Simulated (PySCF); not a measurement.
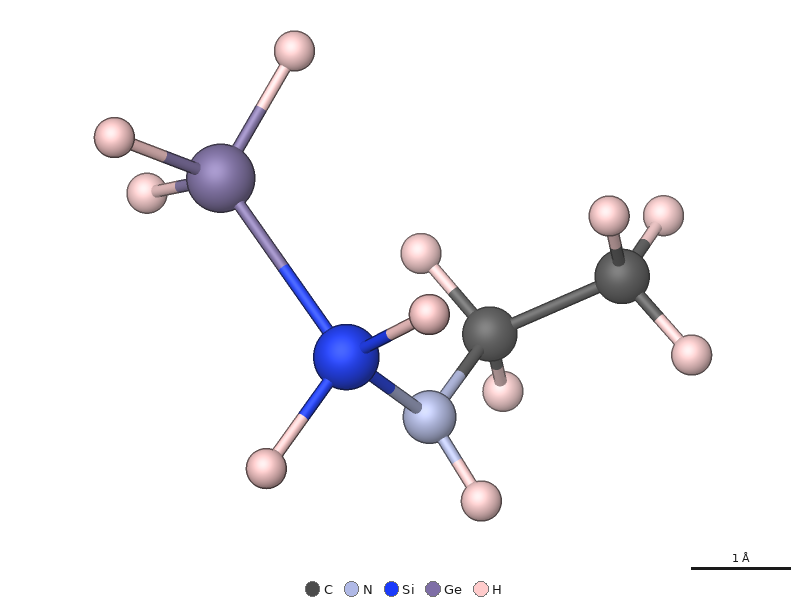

Ball-and-stick drawing of a structure.

Computed geometry: GFN2-xTB optimisation. No frequency run is at hand to confirm it as a minimum.

**What is the molecular formula?**

C2H11GeNSi, 16 atoms: 2 carbon, 11 hydrogen, 1 germanium, 1 nitrogen and 1 silicon.

**How many bonds of each kind are drawn?**

5 C–H, 3 Ge–H, 2 Si–H, 1 C–C, 1 C–N, 1 N–Si, 1 Ge–Si, 1 N–H.

**Name functional groups in it.**

Among them: Si–H bond, Si–N bond.

**Write the SMILES.**

CCN[SiH2][GeH3]

More results for the same structure follow; atom numbers are the same in all pictures, views and colours differ.

### Symmetry

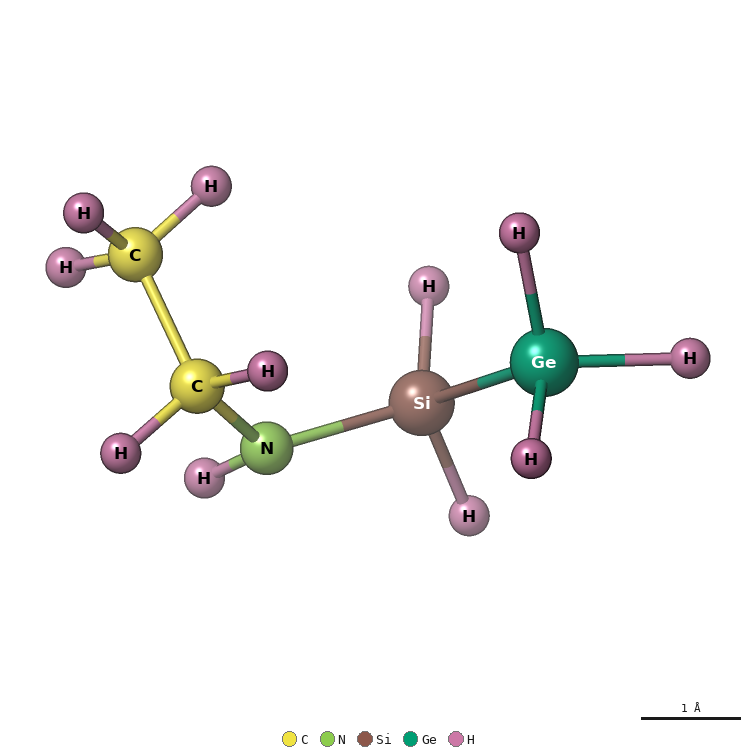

Depth is shown by fading: the farther an atom, the more it takes the colour of the background. No frequency run is at hand to confirm it as a minimum. Masses are those of the most abundant isotopes; constants are for the rigid equilibrium geometry.

**What kind of rotor is it, and what are its rotational constants in cm⁻¹?**

An asymmetric top (C1): A = 0.130, B = 0.0401, C = 0.0343 cm⁻¹. Ray's parameter κ is −0.88, close to the prolate limit.

### Spin–spin coupling

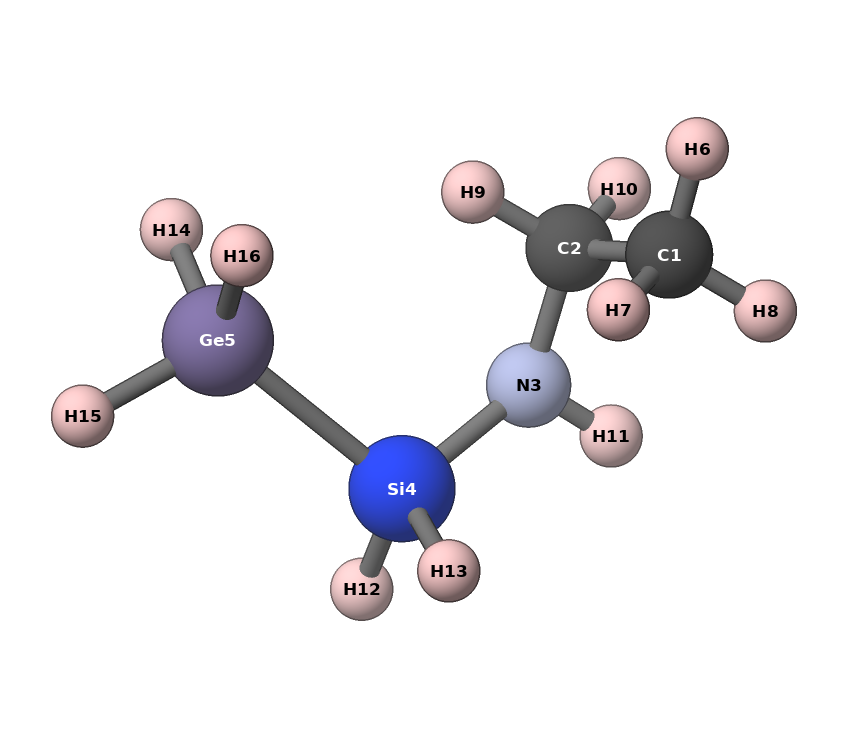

No frequency run is at hand to confirm it as a minimum. Method: B3LYP/pcJ-1 (pcSseg-1 on Ge) indirect spin-spin coupling, non-relativistic, gas phase (PySCF 2.14.0). Isotopes: 13C, 1H, 15N, 29Si.

Give the spin–spin coupling constants of these pairs, with the number of bonds between them: C2/N3, N3/H13, C1/Si4, N3/H8.

```tsv
pair	bonds apart	J (Hz)
C2, N3	1	−8.2
N3, H13	2	−1.9
C1, Si4	3	−0.7
N3, H8	3	−1.3
```

### Dipole moment

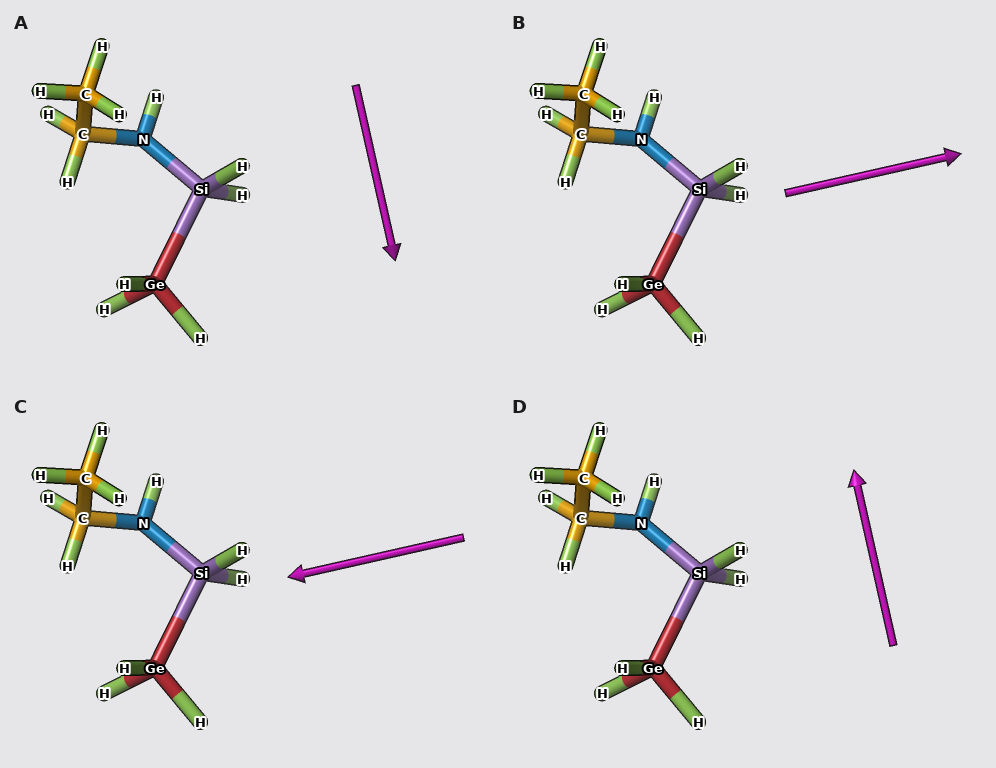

The same molecule four times, each with an arrow. No frequency run is at hand to confirm it as a minimum. Properties computed with B3LYP/pcJ-1 (pcSseg-1 on Ge), gas phase (PySCF 2.14.0).

**Which arrow points along the dipole moment, from the negative to the positive end?**

D. The dipole moment is 1.76 D.

### Quadrupole coupling

No frequency run is at hand to confirm it as a minimum. Electric field gradients from the ground-state density, B3LYP/pcJ-1 (pcSseg-1 on Ge) (PySCF 2.14.0), non-relativistic apart from any core potentials.

Give the largest field-gradient component, the quadrupole coupling constant and the asymmetry for 14N at N3 (Q = 20.44 mb), 73Ge at Ge5 (Q = −196 mb), 2H at H6 (Q = 2.86 mb), 2H at H7 (Q = 2.86 mb).

```json
{"atom": "N3", "V_zz (a.u.)": "−1.054", "e²qQ/h (MHz)": "−5.06", "η": "0.34"}
{"atom": "Ge5", "V_zz (a.u.)": "−0.303", "e²qQ/h (MHz)": "13.97", "η": "0.19"}
{"atom": "H6", "V_zz (a.u.)": "0.306", "e²qQ/h (MHz)": "0.206", "η": "0.02"}
{"atom": "H7", "V_zz (a.u.)": "0.302", "e²qQ/h (MHz)": "0.203", "η": "0.03"}
```

The geometry is semi-empirical. Around Ge, Si such bond lengths and angles can be off by a tenth of an ångström or more and by several degrees, and values that hang on the shape move with them.

Time and hardware: the PySCF run behind this (16 atoms in its input) took 3.5 min (wall time) on one thread of Intel Xeon at 2.5 GHz, with a peak memory of 1.1 GiB. The host was shared with other jobs, which can slow a run.
